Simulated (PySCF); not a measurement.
# C₃H₈SSi: geometry relaxation

System: C₃H₈SSi, SMILES C=CC[SiH2]S.
Method: PBE0-D3(BJ)/def2-SVP geometry optimisation, gas phase (PySCF 2.14.0).

It belongs to a series of runs on one base structure; here: H on Si replaced by allyl.

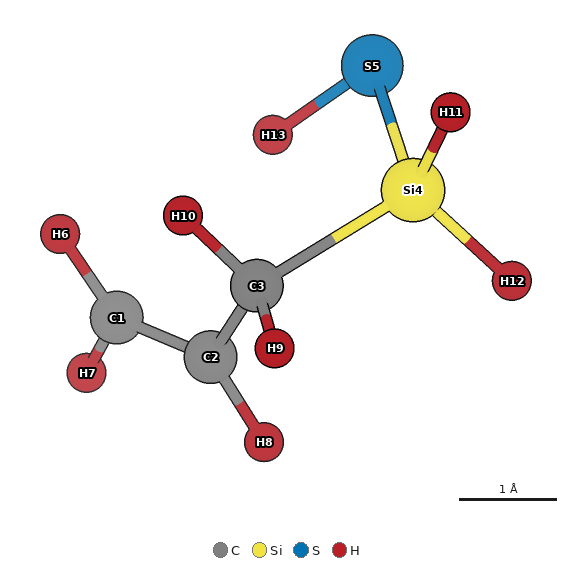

Figure 1. The starting structure (ball-and-stick view, seen at a tilt; atoms are numbered from 1 in the order of the input). Bond lengths as drawn: C–C 1.31 to 1.48 Å, C–H 1.07 to 1.11 Å, C–Si 1.95 Å, H–S 1.36 Å, H–Si 1.44 to 1.46 Å and S–Si 2.12 Å.

The input:
```
{"job": {"xc": "PBE0", "basis": "def2-SVP", "d3": "d3bj", "grid": 1, "shake": 0.01, "kind": "geom"}, "charge": 0, "multiplicity": 1}
C     -1.108460     1.486230     0.606590
C     -1.150160     0.327380     0.003010
C     -0.436400    -0.870350     0.488070
Si     1.217120    -1.150880    -0.512940
S      2.402370     0.595110    -0.322000
H     -0.617380     1.671540     1.534960
H     -1.639220     2.361530     0.198950
H     -1.661300     0.209470    -0.933710
H     -1.047300    -1.746680     0.420000
H     -0.168350    -0.750540     1.561720
H      1.957210    -2.253550     0.048390
H      0.882260    -1.340100    -1.917760
H      1.375420     1.443940    -0.064200
```

The first line tells a small driver script what to run in PySCF; the rest is the geometry in Å.

Run on 1 CPU thread, shared host.

Run as:
```bash
OMP_NUM_THREADS=1 python <driver script> task.json out
```

What the program printed:
```
step   0  E = -806.11678859  max force = 0.044262
step   1  E = -806.12459986  max force = 0.005116
step   2  E = -806.12480209  max force = 0.001221
step   3  E = -806.12484995  max force = 0.000599
step   4  E = -806.12488464  max force = 0.001231
step   5  E = -806.12490040  max force = 0.001547
step   6  E = -806.12492466  max force = 0.000816
step   7  E = -806.12491766  max force = 0.000681
step   8  E = -806.12491799  max force = 0.000212
step   9  E = -806.12491660  max force = 0.000177
step  10  E = -806.12491683  max force = 0.000165
optimisation converged
```

Trajectory as extended XYZ (Å, eV, eV/Å), 8 of the 11 frames kept, from step=0 to step=10:
```
13
Properties=species:S:1:pos:R:3:forces:R:3 step=0 energy=-21935.55511
C    -1.1085    1.4862    0.6066   -0.9642   2.2761  -0.2850
C    -1.1502    0.3274    0.0030    0.5012  -1.4802  -0.0822
C    -0.4364   -0.8703    0.4881    1.4264   0.4733   0.3399
Si    1.2171   -1.1509   -0.5129   -1.3888   0.9497   0.7049
S     2.4024    0.5951   -0.3220    0.4964   0.4672   0.2201
H    -0.6174    1.6715    1.5350    0.5795  -0.0840   0.9604
H    -1.6392    2.3615    0.1989    0.1297  -0.2179  -0.0119
H    -1.6613    0.2095   -0.9337   -0.5096   0.0685  -0.7314
H    -1.0473   -1.7467    0.4200   -0.5902  -1.0456  -0.2164
H    -0.1683   -0.7505    1.5617    0.0621  -0.0707  -0.3556
H     1.9572   -2.2536    0.0484    0.5167  -0.8226   0.2428
H     0.8823   -1.3401   -1.9178   -0.1788  -0.3544  -0.6763
H     1.3754    1.4439   -0.0642   -0.0803  -0.1593  -0.1095
13
Properties=species:S:1:pos:R:3:forces:R:3 step=1 energy=-21935.76767
C    -1.1248    1.5750    0.6199    0.1119  -0.0937   0.1091
C    -1.1355    0.3745    0.0283   -0.0331   0.0799  -0.1516
C    -0.4251   -0.8360    0.5232    0.0052  -0.2631  -0.0337
Si    1.1768   -1.1784   -0.4581   -0.1115   0.0220   0.0738
S     2.4679    0.5291   -0.2714   -0.1272  -0.0216  -0.0216
H    -0.6151    1.7365    1.5785   -0.0376  -0.0137  -0.0858
H    -1.6336    2.4305    0.1759   -0.0662   0.0760  -0.0360
H    -1.6630    0.2741   -0.9327    0.0425  -0.0207   0.0906
H    -1.0642   -1.7400    0.4446    0.1157   0.1431  -0.0389
H    -0.1467   -0.7243    1.5826    0.0533   0.0019   0.0291
H     1.9208   -2.3477    0.0973   -0.0152   0.0316   0.0402
H     0.8326   -1.4968   -1.8804   -0.0185   0.0692   0.0225
H     1.4154    1.3797   -0.3938    0.0807  -0.0111   0.0024
13
Properties=species:S:1:pos:R:3:forces:R:3 step=3 energy=-21935.77447
C    -1.1226    1.5675    0.6064   -0.0151   0.0202  -0.0308
C    -1.1362    0.3623    0.0263    0.0120   0.0069   0.0199
C    -0.4229   -0.8456    0.5290   -0.0047  -0.0013   0.0305
Si    1.1670   -1.1675   -0.4506    0.0113  -0.0009  -0.0090
S     2.4672    0.5275   -0.2541    0.0126  -0.0105   0.0157
H    -0.6066    1.7408    1.5561    0.0089  -0.0046   0.0087
H    -1.6429    2.4184    0.1586    0.0040  -0.0104   0.0061
H    -1.6704    0.2460   -0.9253   -0.0120  -0.0049  -0.0069
H    -1.0525   -1.7470    0.4374   -0.0058  -0.0254  -0.0061
H    -0.1389   -0.7376    1.5886   -0.0125   0.0090  -0.0070
H     1.9093   -2.3378    0.1020    0.0097   0.0022  -0.0014
H     0.8146   -1.4529   -1.8758   -0.0036   0.0123  -0.0044
H     1.4404    1.4021   -0.3847   -0.0048   0.0073  -0.0151
13
Properties=species:S:1:pos:R:3:forces:R:3 step=4 energy=-21935.77542
C    -1.1289    1.5648    0.5975    0.0161  -0.0131   0.0011
C    -1.1431    0.3538    0.0301   -0.0057  -0.0284  -0.0132
C    -0.4249   -0.8519    0.5346    0.0169   0.0633  -0.0007
Si    1.1683   -1.1589   -0.4462   -0.0028   0.0008   0.0050
S     2.4761    0.5275   -0.2362    0.0123   0.0116   0.0262
H    -0.6048    1.7444    1.5414    0.0060   0.0169   0.0152
H    -1.6541    2.4107    0.1466    0.0021  -0.0108   0.0031
H    -1.6844    0.2263   -0.9157   -0.0165   0.0038  -0.0174
H    -1.0483   -1.7563    0.4357   -0.0125  -0.0324   0.0078
H    -0.1438   -0.7438    1.5945   -0.0097  -0.0007   0.0049
H     1.9139   -2.3305    0.0991    0.0049  -0.0079  -0.0165
H     0.8166   -1.4233   -1.8756   -0.0028  -0.0063   0.0008
H     1.4628    1.4134   -0.3918   -0.0082   0.0034  -0.0163
13
Properties=species:S:1:pos:R:3:forces:R:3 step=6 energy=-21935.77651
C    -1.1314    1.5495    0.5816   -0.0060   0.0129  -0.0105
C    -1.1596    0.3308    0.0312    0.0130  -0.0357   0.0186
C    -0.4296   -0.8657    0.5418    0.0090   0.0312  -0.0420
Si    1.1746   -1.1377   -0.4331   -0.0067   0.0049   0.0187
S     2.4743    0.5500   -0.1859   -0.0040   0.0211   0.0165
H    -0.5902    1.7479    1.5128    0.0026  -0.0168  -0.0063
H    -1.6633    2.3881    0.1262   -0.0112   0.0101  -0.0019
H    -1.7188    0.1895   -0.9028    0.0007   0.0128   0.0035
H    -1.0368   -1.7811    0.4349    0.0010  -0.0016   0.0182
H    -0.1590   -0.7534    1.6036    0.0011  -0.0094   0.0096
H     1.9342   -2.3089    0.0941   -0.0022  -0.0091  -0.0193
H     0.8318   -1.3719   -1.8699    0.0034  -0.0152   0.0027
H     1.4792    1.4390   -0.4207   -0.0006  -0.0054  -0.0079
13
Properties=species:S:1:pos:R:3:forces:R:3 step=7 energy=-21935.77631
C    -1.1369    1.5419    0.5713    0.0195  -0.0248   0.0316
C    -1.1670    0.3182    0.0321   -0.0276   0.0101  -0.0350
C    -0.4279   -0.8719    0.5432   -0.0018  -0.0014  -0.0015
Si    1.1825   -1.1255   -0.4253    0.0024   0.0066   0.0071
S     2.4647    0.5732   -0.1553   -0.0071  -0.0022  -0.0048
H    -0.5848    1.7402    1.4959   -0.0035   0.0232  -0.0045
H    -1.6747    2.3786    0.1181   -0.0020  -0.0134   0.0027
H    -1.7358    0.1711   -0.8952    0.0055  -0.0094  -0.0026
H    -1.0261   -1.7936    0.4379    0.0021   0.0120   0.0048
H    -0.1618   -0.7579    1.6063    0.0086  -0.0027   0.0019
H     1.9513   -2.2960    0.0900   -0.0024   0.0005   0.0009
H     0.8486   -1.3535   -1.8652    0.0061   0.0004  -0.0010
H     1.4734    1.4514   -0.4398    0.0002   0.0012   0.0006
13
Properties=species:S:1:pos:R:3:forces:R:3 step=9 energy=-21935.77629
C    -1.1485    1.5327    0.5696   -0.0091   0.0026  -0.0066
C    -1.1724    0.3083    0.0315    0.0029   0.0049   0.0087
C    -0.4223   -0.8748    0.5429    0.0000  -0.0059   0.0032
Si    1.1912   -1.1163   -0.4224    0.0010  -0.0016  -0.0044
S     2.4612    0.5901   -0.1461    0.0001  -0.0002  -0.0052
H    -0.5929    1.7445    1.4890   -0.0002  -0.0091   0.0001
H    -1.6980    2.3615    0.1165   -0.0016   0.0018  -0.0021
H    -1.7443    0.1544   -0.8925    0.0006  -0.0021   0.0006
H    -1.0138   -1.8008    0.4402    0.0006  -0.0011  -0.0002
H    -0.1559   -0.7583    1.6058    0.0037   0.0031  -0.0017
H     1.9653   -2.2834    0.0925    0.0017   0.0035   0.0055
H     0.8657   -1.3440   -1.8643    0.0018   0.0026  -0.0003
H     1.4701    1.4623   -0.4487   -0.0015   0.0015   0.0024
13
Properties=species:S:1:pos:R:3:forces:R:3 step=10 energy=-21935.77629
C    -1.1526    1.5302    0.5694   -0.0080   0.0036  -0.0057
C    -1.1736    0.3060    0.0311    0.0064  -0.0015   0.0085
C    -0.4203   -0.8750    0.5429   -0.0019  -0.0026   0.0003
Si    1.1936   -1.1139   -0.4222    0.0003  -0.0026  -0.0053
S     2.4604    0.5950   -0.1474    0.0018   0.0019  -0.0027
H    -0.5970    1.7418    1.4889   -0.0006  -0.0037   0.0006
H    -1.7038    2.3582    0.1168   -0.0015   0.0009  -0.0010
H    -1.7452    0.1500   -0.8928    0.0002  -0.0004  -0.0004
H    -1.0098   -1.8023    0.4411    0.0010  -0.0039   0.0007
H    -0.1533   -0.7571    1.6055    0.0018   0.0027  -0.0010
H     1.9695   -2.2789    0.0949    0.0024   0.0033   0.0036
H     0.8697   -1.3432   -1.8641    0.0006   0.0009   0.0004
H     1.4679    1.4654   -0.4501   -0.0024   0.0014   0.0018
```

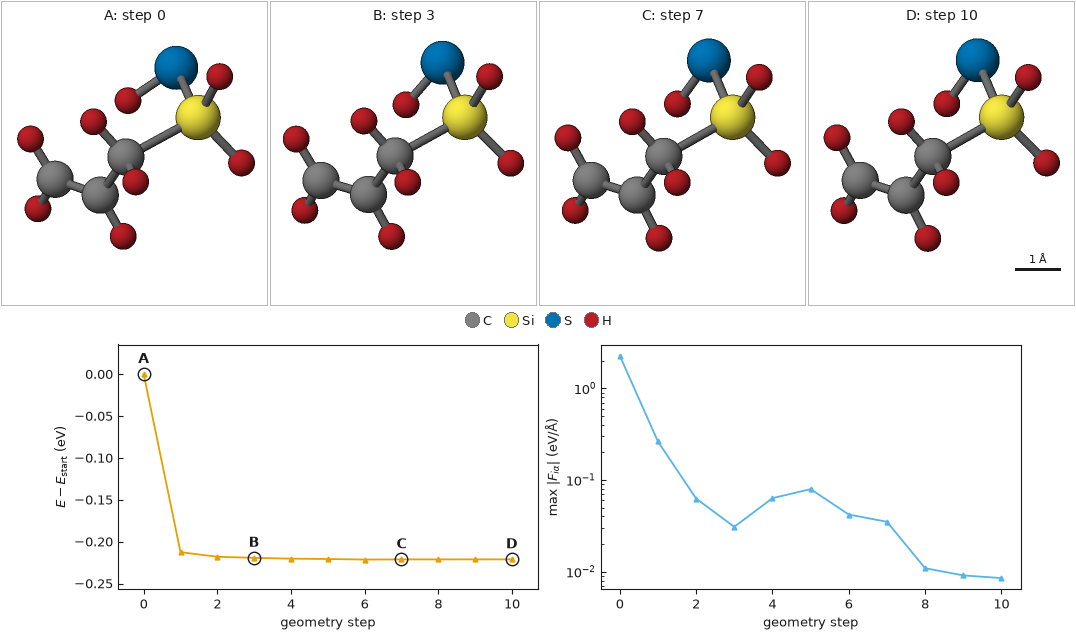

Figure 2. Frames of the relaxation (ball-and-stick view, seen at a tilt) above the curves, on which the letters mark them (steps are counted from 0).

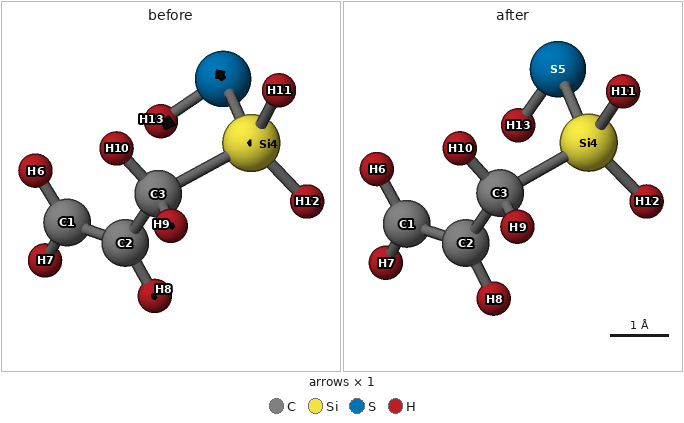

Figure 3. Before (left) and after (right) the relaxation, at one scale (ball-and-stick view, seen at a tilt). The black arrows give the displacements, at true length. After 10 geometry steps the energy has fallen by 0.221 eV. The largest force component goes from 2.3 to 0.0085 eV/Å. The atom that moves furthest after the best rigid fit is H13 (0.34 Å). Largest moves by element: H 0.34 Å, S 0.23 Å, Si 0.08 Å, C 0.05 Å. Among the contacts that change: C3–Si4 1.953 → 1.896 Å, Si4–H11 1.442 → 1.492 Å, Si4–H12 1.457 → 1.496 Å, C1–C2 1.307 → 1.337 Å. Among the angles that change: H11–Si4–H12 113.2° → 109.1°, Si4–S5–H13 96.3° → 92.9°, C2–C1–H6 124.8° → 121.5°. (Atoms are counted from 1 in the order of the input.)

Results in brief:

- outcome: converged
- total energy: −806.124917 hartree
- dipole moment: 1.75 D
- point group: C1
- wall time: 96 s
- peak memory: 0.52 GiB

Hardware used: one thread of Arm Neoverse N1. The machine was shared with other jobs.
